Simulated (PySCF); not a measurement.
# C5H6O: runs on many settings

Which settings matter for C5H6O (`CC1=CC(=O)C1`)?

The runs use PySCF 2.14.0, with density-fitted response routines of our own; the level of theory stands in each step. All values are computed, except where a source is named. Atoms are numbered from 0 throughout.

**1. Starting geometry**

12 atoms, charge 0, multiplicity 1; geometry from: GFN2-xTB.

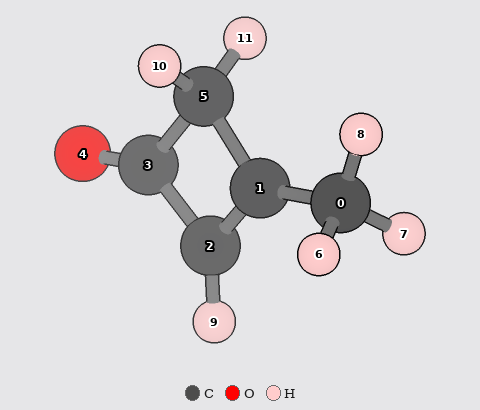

The starting geometry (carbon dark grey, oxygen red, hydrogen pink), atoms numbered; sticks join atoms by distance.

**2. Shielding tensors: PBE0/pcSseg-1**

Job settings and geometry (Å):

```
{"job": {"kind": "nmr", "xc": "PBE0", "basis": "pcSseg-1"}, "charge": 0, "multiplicity": 1}
C      1.716203    -0.232380    -0.097924
C      0.242590    -0.162486    -0.030059
C     -0.759080    -1.064888    -0.052812
C     -1.786501    -0.025424     0.077161
O     -2.980828     0.024592     0.140864
C     -0.666148     1.042439     0.105618
H      2.103542    -0.796935     0.750291
H      2.030267    -0.751292    -1.003096
H      2.150702     0.763882    -0.088009
H     -0.799389    -2.135616    -0.132406
H     -0.583361     1.600118     1.037384
H     -0.666797     1.737305    -0.733038
```

With the program's defaults for keys left out, this is: GIAO PBE0/pcSseg-1 NMR shielding, non-relativistic, gas phase.

Run with:

```
> OMP_NUM_THREADS=1 python probes_run.py task.json out
```

This one command runs all jobs of the session in turn.

What it wrote:

```text
coarse grid: 10240 points
cycle   1  E = -268.8034209524  dE =  1.029e+00  |g| = 7.608e-01  |ddm| = 3.208e+00
cycle   2  E = -268.4298750842  dE =  3.735e-01  |g| = 1.573e+00  |ddm| = 2.468e+00
cycle   3  E = -268.9155616641  dE = -4.857e-01  |g| = 1.809e-01  |ddm| = 1.913e+00
cycle   4  E = -268.9232696146  dE = -7.708e-03  |g| = 5.178e-02  |ddm| = 2.044e-01
cycle   5  E = -268.9238483395  dE = -5.787e-04  |g| = 1.898e-02  |ddm| = 5.885e-02
cycle   6  E = -268.9239274196  dE = -7.908e-05  |g| = 5.675e-03  |ddm| = 1.892e-02
cycle   7  E = -268.9239347867  dE = -7.367e-06  |g| = 1.668e-03  |ddm| = 6.118e-03
final grid: 99480 points
cycle   8  E = -268.9711629368  dE = -9.950e-07  |g| = 1.378e-02  |ddm| = 2.649e-02
cycle   9  E = -268.9710447420  dE =  1.182e-04  |g| = 2.829e-02  |ddm| = 3.368e-02
cycle  10  E = -268.9712006147  dE = -1.559e-04  |g| = 1.950e-03  |ddm| = 2.396e-02
cycle  11  E = -268.9712014410  dE = -8.263e-07  |g| = 1.976e-04  |ddm| = 1.581e-03
cycle  12  E = -268.9712014449  dE = -3.881e-09  |g| = 1.470e-04  |ddm| = 3.065e-04
cycle  13  E = -268.9712014501  dE = -5.269e-09  |g| = 2.629e-05  |ddm| = 1.496e-04
cycle  14  E = -268.9712014503  dE = -1.669e-10  |g| = 8.446e-06  |ddm| = 3.579e-05
converged SCF energy = -268.9712014503

GIAO shielding tensors (ppm)
atom      isotropic    diamagn.    paramagn.     s11        s22        s33       span
  0 C      169.140     246.164     -77.024    154.296    168.074    185.049     30.754
  1 C        0.856     260.053    -259.197   -137.577    -23.157    163.302    300.879
  2 C       44.493     252.135    -207.642    -42.768     56.357    119.891    162.659
  3 C       -0.081     252.313    -252.394    -91.439     -5.159     96.355    187.794
  4 O     -253.949     396.062    -650.010   -778.646   -306.768    323.567   1102.213
  5 C      130.982     250.715    -119.734     96.866    139.012    157.066     60.200
  6 H       29.155      27.877       1.278     25.380     27.254     34.831      9.451
  7 H       29.131      27.909       1.222     25.348     27.324     34.720      9.373
  8 H       29.434      28.786       0.648     25.529     28.551     34.222      8.692
  9 H       25.812      32.933      -7.122     24.534     24.879     28.021      3.487
 10 H       28.528      29.863      -1.335     26.143     27.756     31.686      5.543
 11 H       28.527      29.834      -1.308     26.148     27.734     31.698      5.549
```

Wall time 11 s (1 thread of Arm Neoverse V2, shared host); peak memory 0.65 GiB.

The references, computed at this level on geometries of the same kind, shield at (ppm): 1H TMS 31.72, 13C TMS 186.9, 17O H2O 336.1. Their shielding less the atom's gives the shift. The references are single molecules in the gas phase, so shifts against H2O, NH3, PH3, H3PO4 or CFCl3 are not on the usual liquid scales and can be off by tens of ppm. Atoms listed in one row are averaged.

```
     atoms                                environment  σ (ppm)  δ (ppm)  δ scaled to CDCl3
        C3                     ketone carbonyl carbon     -0.1    187.0              180.6
        C1                 β carbon of a C=C–C=O unit      0.9    186.1              179.7
        C2                 α carbon of a C=C–C=O unit     44.5    142.4              137.1
        C5                    sp3 CH2 α to a carbonyl    131.0     55.9               52.7
        C0                      allylic methyl carbon    169.1     17.8               15.4
        H9  hydrogen on an α carbon of a C=C–C=O unit    25.81     5.91               5.67
  H10, H11     hydrogen on an sp3 CH2 α to a carbonyl    28.53     3.19               3.11
H6, H7, H8       hydrogen on an allylic methyl carbon    29.24     2.48               2.44
        O4                              ketone oxygen   -253.9    590.0                  –
```

The scaled column applies a straight-line fit of computed shieldings to shifts measured in CDCl3 (root-mean-square error 0.16 ppm for H, 1.9 ppm for C).

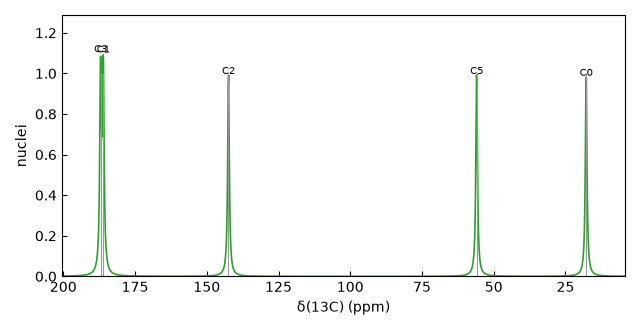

13C lines at the computed shifts, without couplings. Lines are broadened to a width of 0.68 ppm (Lorentzian).

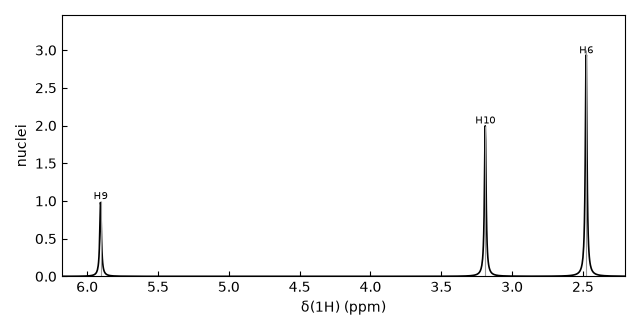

1H lines at the computed shifts, without couplings. Lines are broadened to a width of 0.01 ppm (Lorentzian).

The run also stored atomic charges by several schemes (e):

```
atoms  Mulliken    IAO  Hirshfeld  ESP fit
   C0     -0.14  -0.45      -0.11    -0.56
   C1     -0.30   0.09       0.06     0.49
   C2     -0.09  -0.25      -0.07    -0.61
   C3      0.24   0.39       0.14     0.71
   O4     -0.35  -0.40      -0.25    -0.50
   C5     -0.13  -0.34      -0.09    -0.62
```

Hirshfeld charges:

```
atom  value (e)
  C0      -0.11
  C1       0.06
  C2      -0.07
  C3       0.14
  O4      -0.25
  C5      -0.09
  H6       0.06
  H7       0.06
  H8       0.05
  H9       0.06
 H10       0.05
 H11       0.05
```

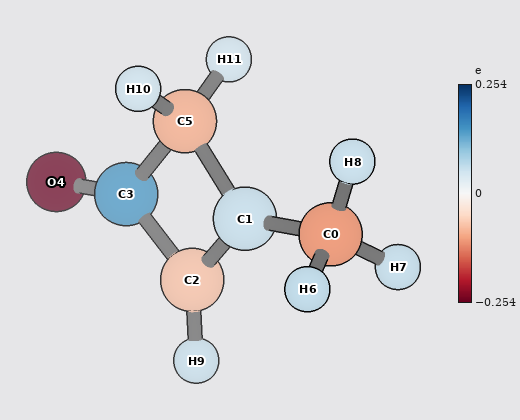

Hirshfeld charges, as colours on the atoms.

Mayer bond orders: C0–C1 1.06, C1–C2 1.63, C2–C3 1.01, C3–O4 2.02, C3–C5 0.95, C5–C1 1.04.

Ring of atoms C1, C2, C3, C5: NICS(0) 5.3, NICS(1) -2.6, NICS(1)zz 0.9 ppm (means of both faces).

Orbitals, density, ELF and potential are computed afterwards from the orbital file.

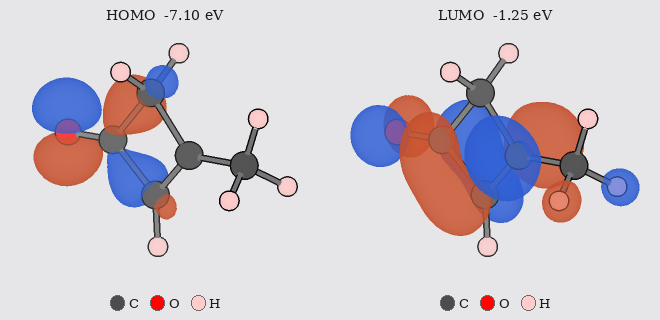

Frontier orbitals at PBE0/pcSseg-1; each surface holds 70 % of the orbital's density, blue and red mark the sign.

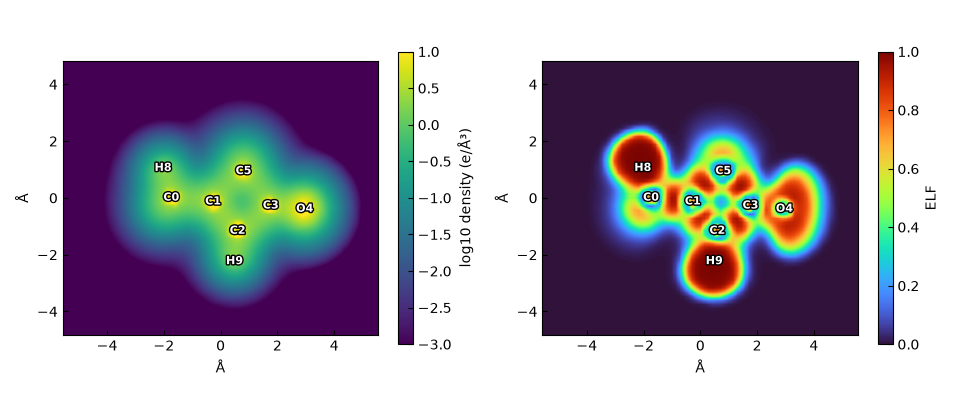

Density (left) and ELF (right) in a plane through or near 8 of the atoms.

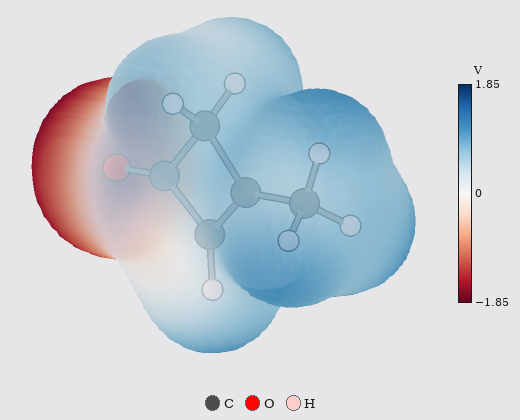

The potential that a unit positive charge feels on the 0.002 e/bohr³ surface, from -1.85 V near O4 to 1.10 V near H6.

**3. Excited states and response: PBE0/def2-SVPD**

The job, as its differences from that of step 2:

```diff
@@ -1,2 +1,2 @@
-{"job": {"kind": "nmr", "xc": "PBE0", "basis": "pcSseg-1"}, "charge": 0, "multiplicity": 1}
+{"job": {"kind": "uv", "xc": "PBE0", "basis": "def2-SVPD", "nstates": 6, "ntriplets": 2}, "charge": 0, "multiplicity": 1}
 C      1.716203    -0.232380    -0.097924
```

Method: TDDFT PBE0/def2-SVPD, vertical, gas phase, core orbitals frozen in the response.

What it wrote:

```text
coarse grid: 10240 points
cycle   1  E = -268.6587902196  dE =  9.752e-01  |g| = 7.295e-01  |ddm| = 5.398e+00
cycle   2  E = -268.2790441997  dE =  3.797e-01  |g| = 1.552e+00  |ddm| = 3.487e+00
cycle   3  E = -268.7676004948  dE = -4.886e-01  |g| = 1.662e-01  |ddm| = 2.811e+00
cycle   4  E = -268.7741918268  dE = -6.591e-03  |g| = 5.197e-02  |ddm| = 3.567e-01
cycle   5  E = -268.7748054631  dE = -6.136e-04  |g| = 1.838e-02  |ddm| = 1.161e-01
cycle   6  E = -268.7748825807  dE = -7.712e-05  |g| = 5.110e-03  |ddm| = 3.473e-02
cycle   7  E = -268.7748887146  dE = -6.134e-06  |g| = 1.488e-03  |ddm| = 1.210e-02
final grid: 99480 points
cycle   8  E = -268.8213299140  dE = -4.055e-06  |g| = 1.269e-02  |ddm| = 1.432e-01
cycle   9  E = -268.8212248364  dE =  1.051e-04  |g| = 2.608e-02  |ddm| = 4.675e-02
cycle  10  E = -268.8213635166  dE = -1.387e-04  |g| = 1.835e-03  |ddm| = 3.283e-02
cycle  11  E = -268.8213642844  dE = -7.678e-07  |g| = 1.746e-04  |ddm| = 2.913e-03
cycle  12  E = -268.8213642878  dE = -3.394e-09  |g| = 1.298e-04  |ddm| = 5.180e-04
cycle  13  E = -268.8213642919  dE = -4.192e-09  |g| = 2.413e-05  |ddm| = 2.970e-04
cycle  14  E = -268.8213642921  dE = -1.417e-10  |g| = 8.591e-06  |ddm| = 6.500e-05
converged SCF energy = -268.8213642921

Static polarisability (au): isotropic 60.656, principal 42.410 59.323 80.235

Singlet excitations
state   eV       nm        f      main configurations
  1   3.9466    314.2   0.00001   H->L 0.97
  2   5.8289    212.7   0.21238   H-1->L 0.93
  3   6.4308    192.8   0.00065   H->L+2 0.94
  4   6.6875    185.4   0.02240   H->L+1 0.95
  5   6.9554    178.3   0.00086   H-2->L 0.99
  6   7.1880    172.5   0.00001   H-1->L+1 0.98

Triplet excitations (Tamm-Dancoff, eV): 3.5014 3.7657
```

Run time: 16 s. Hardware: 1 thread of Arm Neoverse V2, shared host; peak memory 0.72 GiB.

The orbitals next to the gap, with their largest atomic shares:

```
orbital      eV                      atoms
 HOMO−3  -10.53  O4 44 %, C3 21 %, C5 16 %
 HOMO−2  -10.08  C5 25 %, C1 23 %, C0 12 %
 HOMO−1   -7.88  C2 33 %, C1 25 %, O4 10 %
   HOMO   -7.16  O4 57 %, C5 14 %, C3 14 %
   LUMO   -1.32  C1 33 %, O4 18 %, C3 17 %
 LUMO+1    0.47  C0 30 %, C1 10 %, H8 10 %
 LUMO+2    1.06  C2 22 %, C3 22 %, O4 15 %
```

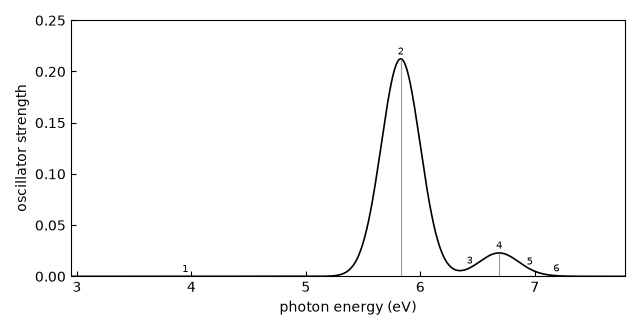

Absorption spectrum from the 6 singlet states computed; above the last one it falls off for lack of states. Lines are broadened to a width of 0.40 eV (Gaussian).

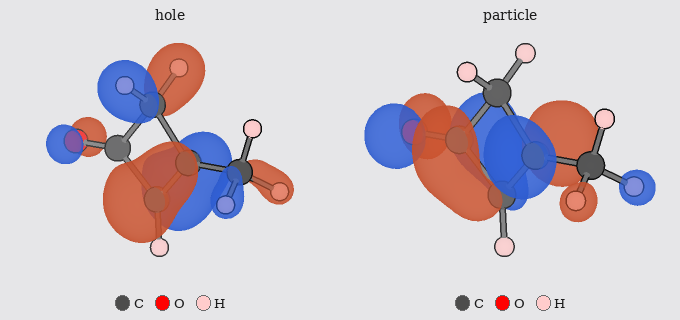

Leading natural transition orbitals of singlet state 2: the electron leaves the hole (left) for the particle orbital (right).

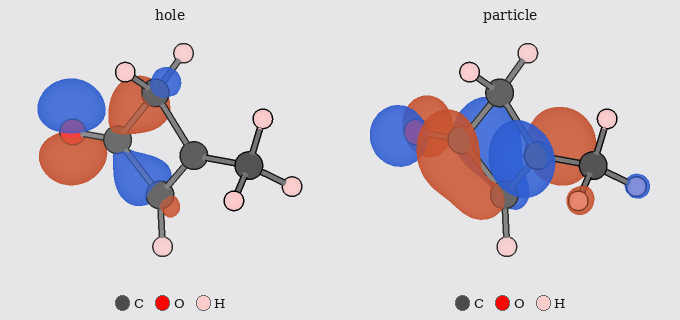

Leading natural transition orbitals of singlet state 1: the electron leaves the hole (left) for the particle orbital (right).

Ground-state properties from the same run:

```
           property  computed
  dipole moment (D)      4.54
polarisability (Å³)      8.99
 HOMO–LUMO gap (eV)      5.84
      −ε(HOMO) (eV)      7.16
```

**4. Shielding tensors: PBE0/pcSseg-1**

The job, as its differences from that of step 3:

```diff
@@ -1,2 +1,2 @@
-{"job": {"kind": "uv", "xc": "PBE0", "basis": "def2-SVPD", "nstates": 6, "ntriplets": 2}, "charge": 0, "multiplicity": 1}
+{"job": {"kind": "nmr", "xc": "PBE0", "basis": "pcSseg-1", "pop": false, "scf": {"guess": "1e", "damp": 0.9, "max_cycle": 58}}, "charge": 0, "multiplicity": 1}
 C      1.716203    -0.232380    -0.097924
```

Method: GIAO PBE0/pcSseg-1 NMR shielding, non-relativistic, gas phase.

What it wrote:

```text
damping 0.90 in the first 6 cycles
final grid: 99480 points
cycle   1  E = -157.2747762931  dE =  3.590e+01  |g| = 1.318e+01  |ddm| = 7.161e+01
cycle   2  E = -179.9820102453  dE = -2.271e+01  |g| = 1.017e+01  |ddm| = 5.289e+01
cycle   3  E = -208.0068411640  dE = -2.802e+01  |g| = 8.306e+00  |ddm| = 1.306e+02
cycle   4  E = -229.0377787215  dE = -2.103e+01  |g| = 7.433e+00  |ddm| = 9.108e+01
cycle   5  E = -238.9432513007  dE = -9.905e+00  |g| = 7.123e+00  |ddm| = 7.405e+01
cycle   6  E = -191.1938522723  dE =  4.775e+01  |g| = 1.506e+01  |ddm| = 6.393e+01
cycle   7  E = -153.4822535170  dE =  3.771e+01  |g| = 1.724e+01  |ddm| = 2.586e+01
cycle   8  E = -227.2081559111  dE = -7.373e+01  |g| = 9.366e+00  |ddm| = 1.137e+02
cycle   9  E = -248.4024661775  dE = -2.119e+01  |g| = 6.579e+00  |ddm| = 1.151e+02
cycle  10  E = -261.2055866217  dE = -1.280e+01  |g| = 5.022e+00  |ddm| = 1.425e+01
cycle  11  E = -268.5064246428  dE = -7.301e+00  |g| = 1.317e+00  |ddm| = 6.609e+00
cycle  12  E = -268.9319978929  dE = -4.256e-01  |g| = 4.602e-01  |ddm| = 3.129e+00
cycle  13  E = -268.9324769658  dE = -4.791e-04  |g| = 4.341e-01  |ddm| = 7.175e-01
cycle  14  E = -268.9700408812  dE = -3.756e-02  |g| = 6.957e-02  |ddm| = 4.204e-01
cycle  15  E = -268.9711034668  dE = -1.063e-03  |g| = 1.878e-02  |ddm| = 9.791e-02
cycle  16  E = -268.9711711433  dE = -6.768e-05  |g| = 1.087e-02  |ddm| = 3.202e-02
cycle  17  E = -268.9711995274  dE = -2.838e-05  |g| = 2.834e-03  |ddm| = 1.067e-02
cycle  18  E = -268.9712013777  dE = -1.850e-06  |g| = 5.341e-04  |ddm| = 2.865e-03
cycle  19  E = -268.9712014476  dE = -6.994e-08  |g| = 1.056e-04  |ddm| = 5.432e-04
cycle  20  E = -268.9712014502  dE = -2.524e-09  |g| = 2.154e-05  |ddm| = 1.024e-04
cycle  21  E = -268.9712014503  dE = -1.234e-10  |g| = 8.595e-06  |ddm| = 5.016e-05
converged SCF energy = -268.9712014503

GIAO shielding tensors (ppm)
atom      isotropic    diamagn.    paramagn.     s11        s22        s33       span
  0 C      169.139     246.164     -77.025    154.295    168.073    185.049     30.754
  1 C        0.856     260.053    -259.197   -137.577    -23.156    163.301    300.879
  2 C       44.494     252.135    -207.641    -42.768     56.357    119.891    162.659
  3 C       -0.081     252.313    -252.394    -91.439     -5.159     96.354    187.794
  4 O     -253.948     396.062    -650.009   -778.645   -306.767    323.568   1102.214
  5 C      130.982     250.715    -119.734     96.866    139.013    157.066     60.200
  6 H       29.155      27.877       1.278     25.380     27.254     34.830      9.451
  7 H       29.131      27.909       1.222     25.348     27.324     34.720      9.373
  8 H       29.434      28.786       0.648     25.529     28.551     34.222      8.692
  9 H       25.812      32.933      -7.122     24.535     24.879     28.021      3.487
 10 H       28.528      29.863      -1.335     26.143     27.756     31.686      5.543
 11 H       28.527      29.834      -1.308     26.148     27.734     31.698      5.550
```

Wall time 11 s (1 thread of Arm Neoverse V2, shared host); peak memory 0.66 GiB.

Despite a poor start guess and heavy damping, the SCF converged in 21 cycles.

Key values: δ C3 187.0, C1 186.1, C2 142.4, C5 55.9, H9 5.91, H10 3.19 ppm (means over like atoms).

**5. TDDFT and polarisability: BLYP/pcseg-1 in water**

The job, as its differences from that of step 4:

```diff
@@ -1,2 +1,2 @@
-{"job": {"kind": "nmr", "xc": "PBE0", "basis": "pcSseg-1", "pop": false, "scf": {"guess": "1e", "damp": 0.9, "max_cycle": 58}}, "charge": 0, "multiplicity": 1}
+{"job": {"kind": "uv", "xc": "BLYP", "basis": "pcseg-1", "solvent": "water", "nstates": 1, "ntriplets": 5, "tda": false}, "charge": 0, "multiplicity": 1}
 C      1.716203    -0.232380    -0.097924
```

With the program's defaults for keys left out, this is: TDDFT BLYP/pcseg-1, vertical, IEF-PCM water (non-equilibrium linear response), core orbitals frozen in the response.

What it wrote:

```text
coarse grid: 10240 points
cycle   1  E = -268.9566440627  dE =  8.354e-01  |g| = 8.287e-01  |ddm| = 3.756e+00
cycle   2  E = -268.3538743731  dE =  6.028e-01  |g| = 1.878e+00  |ddm| = 3.219e+00
cycle   3  E = -269.0662223310  dE = -7.123e-01  |g| = 3.665e-01  |ddm| = 2.654e+00
cycle   4  E = -269.0994261249  dE = -3.320e-02  |g| = 6.257e-02  |ddm| = 4.236e-01
cycle   5  E = -269.0998412819  dE = -4.152e-04  |g| = 4.790e-02  |ddm| = 9.447e-02
cycle   6  E = -269.1004254865  dE = -5.842e-04  |g| = 1.113e-02  |ddm| = 5.722e-02
cycle   7  E = -269.1004556877  dE = -3.020e-05  |g| = 3.540e-03  |ddm| = 1.326e-02
cycle   8  E = -269.1004587440  dE = -3.056e-06  |g| = 3.723e-04  |ddm| = 4.071e-03
final grid: 99480 points
cycle   9  E = -269.1736030521  dE = -2.044e-05  |g| = 1.044e-02  |ddm| = 2.962e-02
cycle  10  E = -269.1734960544  dE =  1.070e-04  |g| = 2.444e-02  |ddm| = 3.122e-02
cycle  11  E = -269.1736253636  dE = -1.293e-04  |g| = 4.583e-03  |ddm| = 2.525e-02
cycle  12  E = -269.1736298098  dE = -4.446e-06  |g| = 2.566e-04  |ddm| = 4.352e-03
cycle  13  E = -269.1736298234  dE = -1.361e-08  |g| = 1.198e-04  |ddm| = 4.273e-04
cycle  14  E = -269.1736298269  dE = -3.459e-09  |g| = 1.678e-05  |ddm| = 1.245e-04
cycle  15  E = -269.1736298269  dE = -1.603e-11  |g| = 1.509e-05  |ddm| = 3.024e-05
converged SCF energy = -269.1736298269

Static polarisability (au): isotropic 72.637, principal 43.958 75.611 98.342

Singlet excitations
state   eV       nm        f      main configurations
  1   3.7211    333.2   0.00001   H->L 1.00

Triplet excitations (Tamm-Dancoff, eV): 3.3788 3.8034 5.7884 5.9735 6.1991
```

Wall time 5.9 s (1 thread of Arm Neoverse V2, shared host).

Key values: HOMO -5.57 eV, LUMO -1.98 eV; lowest singlet 3.72 eV.

(Part 1 of 2 ends here.)
